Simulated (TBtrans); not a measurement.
# What passes: Sb chain with two Si atoms in line

The transmission of a Sb chain with two Si atoms in line, at zero bias (PBE in SIESTA and TBtrans, DZP basis). The grey steps count the channels that the perfect lead has open at each energy, the most that could pass. Spin–orbit coupling is left out. Both spins are treated alike.

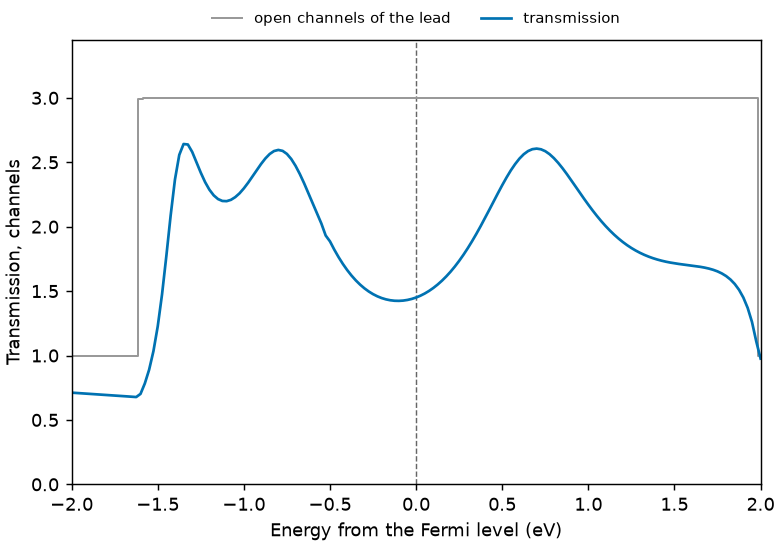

At the Fermi level the lead offers three channels for each spin, of which 1.45 get through. That makes a conductance of 1.45 G₀ (G₀ = 2e²/h). The leads are straight, evenly spaced chains, which a free chain of such atoms needn't be.

Values given without a source come from calculations.

The run (TBtrans, transmission, PBE, SiSb5, 12 atoms, k-mesh 1×1×2, basis DZP, transverse mesh 1×1) took 2.3 s on 2 MPI ranks of Arm Neoverse V2, shared host. The earlier runs whose files it reads are not counted.
